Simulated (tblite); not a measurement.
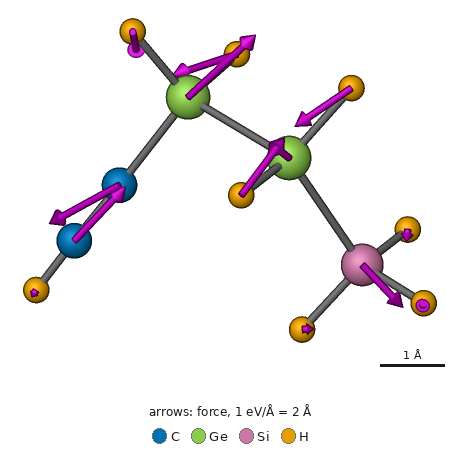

Starting geometry of C$_{2}$H$_{8}$Ge$_{2}$Si with the computed forces as purple arrows. A ball-and-stick model, seen at a tilt.

These are results of GFN2-xTB geometry optimisation, gas phase in tblite 0.8.0, not measurements. 

Q: Is this structure relaxed? If not, where do the atoms go?

A: It isn't relaxed: the largest force vector, on a Ge atom, is 0.84 eV/Å. The final displacements have little in common with the starting forces (cosine between the two patterns 0.28). The atom that moves furthest after the best rigid fit is an H atom (0.35 Å). By element the largest moves are H 0.35 Å, Si 0.21 Å, C 0.15 Å, Ge 0.13 Å. Near-neighbour distances that change, for instance: Ge–Si 2.300 → 2.347 Å, Ge–H 1.558 → 1.512 Å, C–Ge 1.890 → 1.902 Å, C–C 1.209 → 1.203 Å. Bond angles that change, for instance: Ge–Ge–Si 109.5° → 119.1°, H–Ge–H 109.0° → 99.8°, Ge–Ge–H 108.7° → 114.9°. The energy falls by 0.194 eV in 72 geometry steps.

Time and hardware: the GFN2-xTB geometry optimisation behind this (13 atoms in its input) took 0.81 s of wall time on one thread of Arm Neoverse N1, with a peak memory of 0.18 GiB. The host was shared, so the time is rough.
